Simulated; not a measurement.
# Thickness series of a ZrN/WSe2/HfN junction, part 5 of 6

Aim: the conductance of ZrN/WSe2/HfN junctions as the barrier thickens. The lower electrode is ZrN rock salt(111), the upper one HfN rock salt(111); the barrier is WSe2 2H layers (two layers in the relaxed core). In the first transport cell, after relaxation, the nearest pair of electrode and barrier is Zr–Se at 2.71 Å, along the normal, at the lower face and Hf–Se at 2.67 Å, along the normal, at the upper one. All share a net of side 3.253 Å, which strains the lower electrode by +0.0 %, the upper one by +1.6 % and the barrier by -1.4 %, against typed lattice constants near PBE's. The first steps treat the bulk electrodes alone.

PBE+D3(BJ) DFT, plane waves, PAW files (the session's first sound run).

So far, transmission at the Fermi level (a spin, zone mean): step 5 (transmission over a wide range of energy) 0.0986; step 6 (conductance, 36 atoms) 0.101. Also channels of the lower lead: step 5 1.38; step 6 1.37.

**7. Conductance on a fine mesh, atomic planes in the barrier 12, gap between the electrodes 28.1 Å**

Level of this step: PBE DFT, plane waves, PAW files; ballistic transmission by layer matching between semi-infinite leads.

System of this step: ZrN/WSe2/HfN. The cell holds 42 atoms: 8 Zr, 14 N, 8 Se, 4 W and 8 Hf. Cell: a = 3.253 Å, b = 3.253 Å, c = 77.907 Å, α = 90.0°, β = 90.0°, γ = 120.0°. Regions: left electrode, 15 atoms (8 Zr and 7 N); barrier, 12 atoms (8 Se and 4 W); right electrode, 15 atoms (8 Hf and 7 N). Vacuum lies along c.

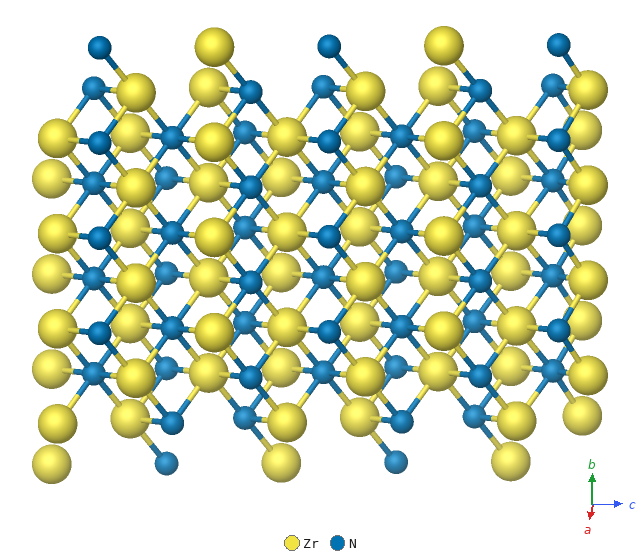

The cell of this step (zirconium yellow, nitrogen blue, selenium red, tungsten purple, hafnium grey). Drawn is a stretch of 18 Å of the 64 Å that the atoms span along c, seen along the normal of the bc plane, with neighbouring cells across it. Bonds to atoms that aren't drawn are left out.

Barrier layers are added or taken out in the middle, and the relaxed faces stay.

The input, input.yaml:

```yaml
crystal:
  lattice:
    - [3.253, 0.0, 0.0]
    - [-1.6265, 2.8171806385, 0.0]
    - [0.0, 0.0, 77.9068674065]
  atoms:
    - { symbol: Zr, position: [0.33333333, 0.66666667, 0.0898508724] }
    - { symbol: "N", position: [0.66666667, 0.33333333, 0.106615067] }
    - { symbol: Zr, position: [0.0, 0.0, 0.1233792617] }
    - { symbol: "N", position: [0.33333333, 0.66666667, 0.1401434563] }
    - { symbol: Zr, position: [0.66666667, 0.33333333, 0.156907651] }
    - { symbol: "N", position: [0.0, 0.0, 0.1736718456] }
    - { symbol: Zr, position: [0.33333333, 0.66666667, 0.1904360403] }
    - { symbol: "N", position: [0.66666667, 0.33333333, 0.2072002349] }
    - { symbol: Zr, position: [0.0, 0.0, 0.2239644296] }
    - { symbol: "N", position: [0.33333333, 0.66666667, 0.2407286242] }
    - { symbol: Zr, position: [0.66666667, 0.33333333, 0.2574928189] }
    - { symbol: "N", position: [0.0, 0.0, 0.2742570135] }
    - { symbol: Zr, position: [0.33333333, 0.66666667, 0.2910212082] }
    - { symbol: "N", position: [0.66666667, 0.33333333, 0.3077854028] }
    - { symbol: Zr, position: [0.0, 0.0, 0.3215189596] }
    - { symbol: Se, position: [0.0, 0.0, 0.3563375737] }
    - { symbol: W, position: [0.66666667, 0.33333333, 0.3784010181] }
    - { symbol: Se, position: [0.0, 0.0, 0.4001701871] }
    - { symbol: Se, position: [0.66666667, 0.33333333, 0.4389089117] }
    - { symbol: W, position: [0.0, 0.0, 0.4606848884] }
    - { symbol: Se, position: [0.66666667, 0.33333333, 0.4827180425] }
    - { symbol: Se, position: [0.0, 0.0, 0.5214802497] }
    - { symbol: W, position: [0.66666667, 0.33333333, 0.5435436941] }
    - { symbol: Se, position: [0.0, 0.0, 0.5653128631] }
    - { symbol: Se, position: [0.66666667, 0.33333333, 0.6040515877] }
    - { symbol: W, position: [0.0, 0.0, 0.6258275644] }
    - { symbol: Se, position: [0.66666667, 0.33333333, 0.6478607184] }
    - { symbol: Hf, position: [0.66666667, 0.33333333, 0.6821751148] }
    - { symbol: "N", position: [0.0, 0.0, 0.6958998375] }
    - { symbol: Hf, position: [0.33333333, 0.66666667, 0.7123805521] }
    - { symbol: "N", position: [0.66666667, 0.33333333, 0.7288612667] }
    - { symbol: Hf, position: [0.0, 0.0, 0.7453419813] }
    - { symbol: "N", position: [0.33333333, 0.66666667, 0.761822696] }
    - { symbol: Hf, position: [0.66666667, 0.33333333, 0.7783034106] }
    - { symbol: "N", position: [0.0, 0.0, 0.7947841252] }
    - { symbol: Hf, position: [0.33333333, 0.66666667, 0.8112648399] }
    - { symbol: "N", position: [0.66666667, 0.33333333, 0.8277455545] }
    - { symbol: Hf, position: [0.0, 0.0, 0.8442262691] }
    - { symbol: "N", position: [0.33333333, 0.66666667, 0.8607069837] }
    - { symbol: Hf, position: [0.66666667, 0.33333333, 0.8771876984] }
    - { symbol: "N", position: [0.0, 0.0, 0.893668413] }
    - { symbol: Hf, position: [0.33333333, 0.66666667, 0.9101491276] }
kpoints:
  mp_grid: { grid: [12, 12, 1] }
scf:
  occupations: { method: fermi_dirac, width: 0.1 }
  max_iter: 150
hamiltonian:
  xc: pbe
output:
  transmission:
    kmesh: [30, 30]
    e_range: [-0.26, 0.27]
    de: 0.0375
    leads: [[6, 8], [34, 36]]
```

Run with:

```
$ dft run input.yaml --threads 4 --pin off --max-ram 10240MiB --backend cpu --events-out ev --progress --plain --runs-dir out
```

Numbers of over 12 decimals in the logs are rounded to 6 here.

What it wrote:

```text
[...]
Crystal: 42 atoms, lattice volume = 713.961 Å³
Basis set: ecut = 420 eV, 14229 PW (Γ)
Bands: 335, of which v1, the nominal top of the filled ones, is band 279 counted from 1 (278 counted from 0)
Symmetry: 6 space group operations
[...]
k-points: 19 of 144 (time reversal used)
[...]
SCF iter   1: F=—  HF=-249960.416583 eV  |F-HF|=—  |Δ(HF+E_count)|=         —  Δρ=1.01e-2  dr2=1.37e2  ethr=1.77e-3  ⟨swp⟩=7.2  Hψ=24420  notcnv=0  defer=81
[...]
SCF iter  17: F=-249959.969497 eV  HF=-249959.969497 eV  |F-HF|=1.84e-8  |Δ(HF+E_count)|=   5.34e-8  Δρ=5.85e-7  dr2=2.01e-8  ethr=1.79e-11  ⟨swp⟩=1.2  Hψ=15320  notcnv=0
SCF 1 converged in 17 iterations: F = -249959.969497 eV  dr2 = 2.01e-8
[...]
transmission: 638 of 6370 steps passed
transmission: 1276 of 6370 steps passed
[...]
transmission: 6370 of 6370 steps passed
SCF converged after 17 iterations
Free energy (F): -249959.969497 eV
[...]
Internal energy: -249959.463345 eV  (E = F + TS)
E sigma→0 (E₀):  -249959.716421 eV
Entropy (-TS):   -0.506152 eV (-12.051 meV/atom)
Fermi energy:    14.678031 eV
[...]
--- Band table (eV; the first three rows and the last of 19) ---
  k-point 0: bands = [... 275 lower, 14.5377, 14.5377, 14.5619, 14.5619, 14.6258, 14.6496, 14.7422, 14.8924, ... 52 higher]
  k-point 1: bands = [... 275 lower, 14.4544, 14.5037, 14.5393, 14.6795, 14.7050, 14.7529, 14.8083, 14.8141, ... 52 higher]
  k-point 2: bands = [... 275 lower, 14.1413, 14.4151, 14.4332, 14.8144, 14.8360, 14.9330, 14.9854, 15.1202, ... 52 higher]
  k-point 18: bands = [... 275 lower, 14.7284, 15.1003, 15.1046, 15.2209, 15.2731, 15.3344, 15.3490, 15.4345, ... 52 higher]
--- Transmission ---
  basis      : 85 plane waves across, 70 finite elements along
  points     : 91, standing for a mesh of 30 x 30
[...]
filled         : 13.3 meV under the level at which it is neutral
    channels       : 1.373333e0 a spin
[...]
slowest decay  : 0.2910 /Å at (0.3333, 0.3333)
[...]
filled         : 11.7 meV under the level at which it is neutral
    channels       : 1.373333e0 a spin
[...]
slowest decay  : 0.2451 /Å at (0.3333, 0.3333)
  junction   : crystal 0 to crystal 1, 17.31 to 60.50 Å
    transmission   : 7.962398e-4 a spin
[...]
resistance     : 1.4972e0 Ω µm² beyond half of each lead's own
```

Elapsed: 12 min, on 4 threads of Arm Neoverse V1, shared host; peak memory 6.2 GiB; 45 min of CPU time.

This step gave:

- free energy: -249959.9695 eV
- Fermi energy: 14.68 eV
- transmission at the Fermi level (a spin, zone mean): 7.96e-4
- potential step in the upper lead: 47.8 meV
- junction conductance: 6.68e11 S/m²
- error estimates by source, in the log's order: 0, 0, 10.5, 35.2, 4 %
- resistance-area product beyond the leads: 1.497 Ω um²

One spin. Table of transmission, zone mean by energy, zero at the Fermi level:

```tsv
energy (eV)	transmission, zone mean
-0.260	1.3e-4
-0.223	1.9e-4
-0.185	2.7e-4
-0.147	3.8e-4
-0.110	4.9e-4
-0.072	6.0e-4
-0.035	7.1e-4
0.003	8.0e-4
0.040	9.2e-4
0.077	9.5e-4
0.115	0.00101
0.152	0.00112
0.190	0.00118
0.228	0.00132
0.265	0.00154
```

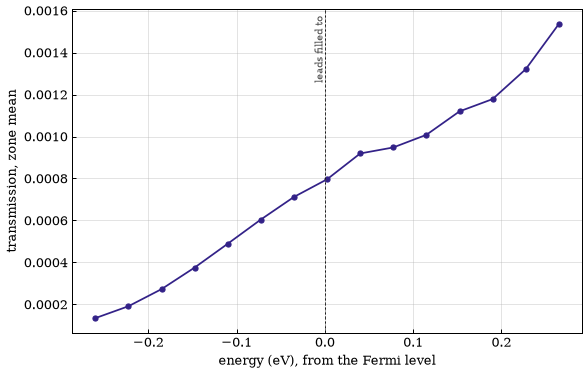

Transmission, zone mean, plotted against energy.

One spin. Open channels, zone mean against energy, zero at the Fermi level:

```tsv
energy (eV)	lower lead	upper lead
-0.260	1.23	1.25
-0.223	1.27	1.27
-0.185	1.27	1.26
-0.147	1.27	1.29
-0.110	1.27	1.31
-0.072	1.31	1.33
-0.035	1.35	1.35
0.003	1.37	1.37
0.040	1.39	1.38
0.077	1.41	1.38
0.115	1.45	1.39
0.152	1.45	1.41
0.190	1.45	1.41
0.228	1.49	1.43
0.265	1.5	1.47
```

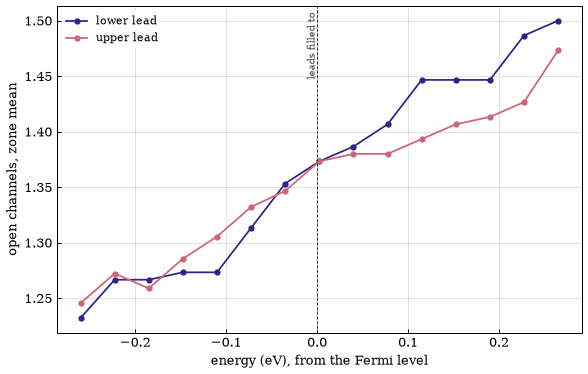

Open channels, zone mean against energy.

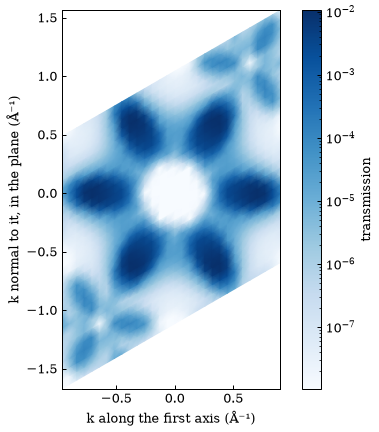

Transmission over k1 and k2. At 0.0025 eV from the Fermi level; zeros and values more than six decades under the largest are shown at that floor.

G = 6.7e11 S/m² (1/G = 1.50 Ω µm²), 0.0078 times the step before of this kind. The largest error estimate is 35 %, from the leads' potential steps. In the worse lead the potential repeats within 48 meV, which the program flags as too much for a lead, so G carries that doubt.

**8. Fit against thickness**

This step: Fit of the logarithm of the conductance against the barrier's thickness, from PBE DFT, plane waves, PAW files.

No new run: the transmissions are set side by side. Too few thicknesses, or no steady fall, allow no fit.

**9. The same cell, other settings**

This step: PBE DFT, plane waves, PAW files; ballistic transmission by layer matching between semi-infinite leads; changed: output.transmission.e_range = [-1, 1], output.transmission.de = 0.02.

System of this step: ZrN/WSe2/HfN. The cell holds 36 atoms: 8 Zr, 14 N, 4 Se, 2 W and 8 Hf. Cell: a = 3.253 Å, b = 3.253 Å, c = 65.041 Å, α = 90.0°, β = 90.0°, γ = 120.0°. Regions: left electrode, 15 atoms (8 Zr and 7 N); barrier, 6 atoms (4 Se and 2 W); right electrode, 15 atoms (8 Hf and 7 N). Vacuum lies along c.

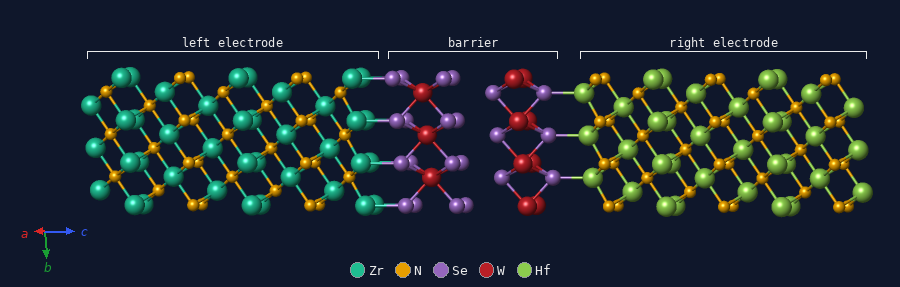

The cell of this step (zirconium teal, nitrogen orange, selenium purple, tungsten red, hafnium green). Bonds to atoms that aren't drawn are left out. 1×3×1 cells are drawn. Some periodic images of atoms are drawn too.

This run repeats an earlier one, its twin (the spectrum run, 6 atomic planes between the electrodes), with two settings changed (output.transmission.e_range, output.transmission.de; files written aside). It is meant to test what the energy window and step decide. Where the input is shown as a difference, that is against the step before, not the twin.

The input, input.yaml:

```yaml
crystal:
  lattice:
    - [3.253, 0.0, 0.0]
    - [-1.6265, 2.8171806385, 0.0]
    - [0.0, 0.0, 65.0411188461]
  atoms:
    - { symbol: Zr, position: [0.33333333, 0.66666667, 0.1076242249] }
    - { symbol: "N", position: [0.66666667, 0.33333333, 0.1277045358] }
    - { symbol: Zr, position: [0.0, 0.0, 0.1477848467] }
    - { symbol: "N", position: [0.33333333, 0.66666667, 0.1678651577] }
    - { symbol: Zr, position: [0.66666667, 0.33333333, 0.1879454686] }
    - { symbol: "N", position: [0.0, 0.0, 0.2080257795] }
    - { symbol: Zr, position: [0.33333333, 0.66666667, 0.2281060904] }
    - { symbol: "N", position: [0.66666667, 0.33333333, 0.2481864014] }
    - { symbol: Zr, position: [0.0, 0.0, 0.2682667123] }
    - { symbol: "N", position: [0.33333333, 0.66666667, 0.2883470232] }
    - { symbol: Zr, position: [0.66666667, 0.33333333, 0.3084273342] }
    - { symbol: "N", position: [0.0, 0.0, 0.3285076451] }
    - { symbol: Zr, position: [0.33333333, 0.66666667, 0.348587956] }
    - { symbol: "N", position: [0.66666667, 0.33333333, 0.368668267] }
    - { symbol: Zr, position: [0.0, 0.0, 0.3851184511] }
    - { symbol: Se, position: [0.0, 0.0, 0.4268245165] }
    - { symbol: W, position: [0.66666667, 0.33333333, 0.453252319] }
    - { symbol: Se, position: [0.0, 0.0, 0.4793276355] }
    - { symbol: Se, position: [0.66666667, 0.33333333, 0.5257292462] }
    - { symbol: W, position: [0.0, 0.0, 0.5518127172] }
    - { symbol: Se, position: [0.66666667, 0.33333333, 0.5782042375] }
    - { symbol: Hf, position: [0.66666667, 0.33333333, 0.6193063461] }
    - { symbol: "N", position: [0.0, 0.0, 0.6357459487] }
    - { symbol: Hf, position: [0.33333333, 0.66666667, 0.6554867046] }
    - { symbol: "N", position: [0.66666667, 0.33333333, 0.6752274604] }
    - { symbol: Hf, position: [0.0, 0.0, 0.6949682163] }
    - { symbol: "N", position: [0.33333333, 0.66666667, 0.7147089722] }
    - { symbol: Hf, position: [0.66666667, 0.33333333, 0.7344497281] }
    - { symbol: "N", position: [0.0, 0.0, 0.754190484] }
    - { symbol: Hf, position: [0.33333333, 0.66666667, 0.7739312399] }
    - { symbol: "N", position: [0.66666667, 0.33333333, 0.7936719957] }
    - { symbol: Hf, position: [0.0, 0.0, 0.8134127516] }
    - { symbol: "N", position: [0.33333333, 0.66666667, 0.8331535075] }
    - { symbol: Hf, position: [0.66666667, 0.33333333, 0.8528942634] }
    - { symbol: "N", position: [0.0, 0.0, 0.8726350193] }
    - { symbol: Hf, position: [0.33333333, 0.66666667, 0.8923757751] }
kpoints:
  mp_grid: { grid: [12, 12, 1] }
scf:
  occupations: { method: fermi_dirac, width: 0.1 }
  max_iter: 150
hamiltonian:
  xc: pbe
output:
  transmission:
    kmesh: [12, 12]
    e_range: [-1, 1]
    de: 0.02
    leads: [[6, 8], [28, 30]]
  dos: { projected: true, e_range: [-6, 5], de: 0.05 }
  write_potential: true
  write_density: true
  volumetric_format: npy
```

What it wrote:

```text
[...]
Crystal: 36 atoms, lattice volume = 596.056 Å³
Basis set: ecut = 420 eV, 11869 PW (Γ)
Bands: 280, of which v1, the nominal top of the filled ones, is band 233 counted from 1 (232 counted from 0)
Symmetry: 6 space group operations
[...]
k-points: 19 of 144 (time reversal used)
[...]
SCF iter   1: F=—  HF=-207311.300028 eV  |F-HF|=—  |Δ(HF+E_count)|=         —  Δρ=1.08e-2  dr2=1.28e2  ethr=1.77e-3  ⟨swp⟩=6.9  Hψ=20430  notcnv=0  defer=69
[...]
SCF iter  12: F=-207310.861372 eV  HF=-207310.861372 eV  |F-HF|=2.72e-8  |Δ(HF+E_count)|=   2.50e-9  Δρ=8.46e-7  dr2=3.22e-8  ethr=2.15e-11  ⟨swp⟩=14.5  Hψ=20225  notcnv=0
SCF 1 converged in 12 iterations: F = -207310.861372 eV  dr2 = 3.22e-8
[...]
transmission: 99 of 988 steps passed
transmission: 200 of 988 steps passed
[...]
transmission: 988 of 988 steps passed
[...]
SCF converged after 12 iterations
Free energy (F): -207310.861372 eV
[...]
Internal energy: -207310.357850 eV  (E = F + TS)
E sigma→0 (E₀):  -207310.609611 eV
Entropy (-TS):   -0.503522 eV (-13.987 meV/atom)
Fermi energy:    14.817313 eV
[...]
--- Band table (eV; the first three rows and the last of 19) ---
  k-point 0: bands = [... 229 lower, 14.6769, 14.6769, 14.7012, 14.7012, 14.7650, 14.7888, 14.8815, 15.0316, ... 43 higher]
  k-point 1: bands = [... 229 lower, 14.5937, 14.6429, 14.6785, 14.8187, 14.8442, 14.8922, 14.9474, 14.9532, ... 43 higher]
  k-point 2: bands = [... 229 lower, 14.2805, 14.5432, 14.5800, 14.9508, 14.9771, 15.0723, 15.1246, 15.2592, ... 43 higher]
  k-point 18: bands = [... 229 lower, 14.8675, 15.2396, 15.2438, 15.3595, 15.4125, 15.4735, 15.4882, 15.5737, ... 43 higher]
--- Transmission ---
  basis      : 85 plane waves across, 52 finite elements along
  points     : 19, standing for a mesh of 12 x 12
[...]
filled         : 4.0 meV under the level at which it is neutral
    channels       : 1.375000e0 a spin
[...]
slowest decay  : 0.2917 /Å at (0.3333, 0.3333)
[...]
filled         : 15.4 meV under the level at which it is neutral
    channels       : 1.291667e0 a spin
[...]
slowest decay  : 0.2458 /Å at (0.3333, 0.3333)
  junction   : crystal 0 to crystal 1, 17.31 to 47.64 Å
    transmission   : 9.856512e-2 a spin
[...]
resistance     : 1.1867e-2 Ω µm² beyond half of each lead's own
```

The job ended after 7 min (4 threads; peak memory 5.7 GiB).

This step gave:

```yaml
free_energy: -207310.8614 eV
fermi_energy: 14.82 eV
transmission_at_the_fermi_level_a_spin_zone_mean: 0.09857
channels_of_the_lower_lead: 1.375
channels_of_the_upper_lead: 1.292
potential_step_in_the_upper_lead: 47.6 meV
ballistic_conductance_of_the_upper_lead: 1.11e15 S/m²
junction_conductance: 7.84e13 S/m²
error_estimates_by_source_in_the_log_s_order: 0.6, 0, 39.1, 59.8, 0.6 %
resistance_area_product_beyond_the_leads: 0.01187 Ω um²
```

One spin. Transmission, zone mean against energy, zero at the Fermi level:

```tsv
energy (eV)	transmission, zone mean
-1.000	3.6e-4
-0.900	4.8e-4
-0.800	7.3e-4
-0.700	0.00293
-0.600	0.0519
-0.500	0.0668
-0.400	0.0371
-0.300	0.0519
-0.200	0.0703
-0.100	0.0721
0.000	0.0986
0.100	0.102
0.160	0.105
0.200	0.0932
0.300	0.0893
0.400	0.0852
0.500	0.0710
0.600	0.0702
0.700	0.0862
0.800	0.0898
0.900	0.188
1.000	0.298
```

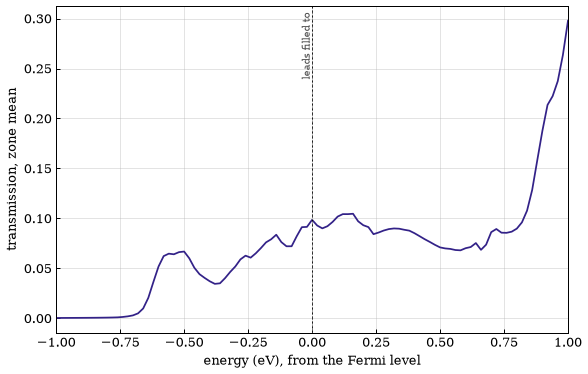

Transmission, zone mean, plotted against energy.

One spin. Table of open channels, zone mean by energy, zero at the Fermi level:

```tsv
energy (eV)	lower lead	upper lead
-1.000	0.812	0.812
-0.900	0.812	0.812
-0.800	0.938	1.02
-0.700	1.02	1.10
-0.600	1.10	1.10
-0.500	1.10	1.12
-0.400	1.20	1.20
-0.300	1.20	1.33
-0.200	1.33	1.33
-0.100	1.29	1.28
0.000	1.38	1.29
0.100	1.38	1.33
0.200	1.5	1.46
0.300	1.42	1.42
0.400	1.5	1.46
0.500	1.58	1.54
0.600	1.71	1.62
0.700	1.71	1.67
0.800	1.71	1.67
0.900	1.71	1.67
1.000	1.75	1.71
```

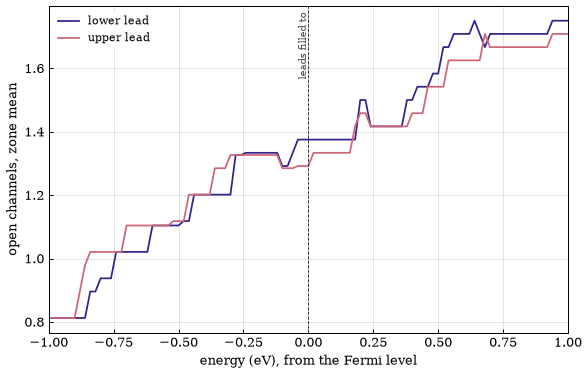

Open channels, zone mean, plotted against energy.

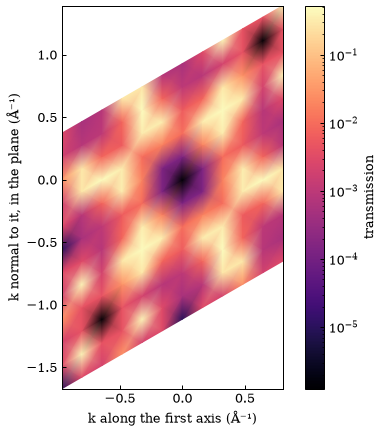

Transmission over k1 and k2. At 0.0000 eV from the Fermi level; zeros and values more than six decades under the largest are shown at that floor.

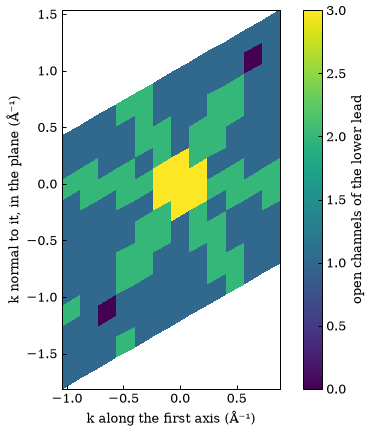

Open channels of the lower lead over k1 and k2. At 0.0000 eV from the Fermi level.

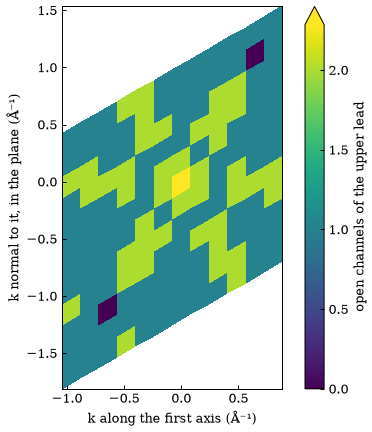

Open channels of the upper lead over k1 and k2. At 0.0000 eV from the Fermi level.

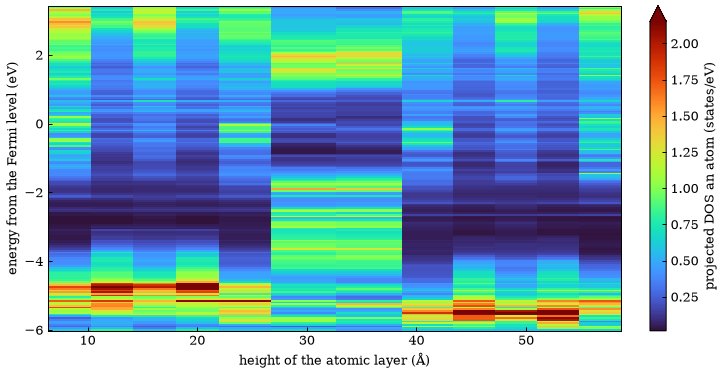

Projected DOS an atom over height of the atomic layer and energy from the Fermi level. Layers: Zr N Zr N Zr N Zr N Zr N Zr N Zr N Zr Se W Se Se W Se Hf N Hf N Hf N Hf N Hf N Hf N Hf N Hf; projections on atoms miss part of the total, and the computed bands can run out at the top of the range; a column is the mean of 3 neighbouring layers, the last of those left over.

The transmission at the Fermi level, both spins, is 0.197 against 0.197 in the twin: no change within 1 %.

(Part 5 of 6 ends here.)

[Logs are printed without paths, hosts, clocks, repeated set-up lines and the standing remarks that a program may print on its own settings, such as how far it seeks lower states.]

[Hosts, paths, dates, database ids (printed as entryN), source tags and the programs' standing remarks are cut or masked in the printed files.]
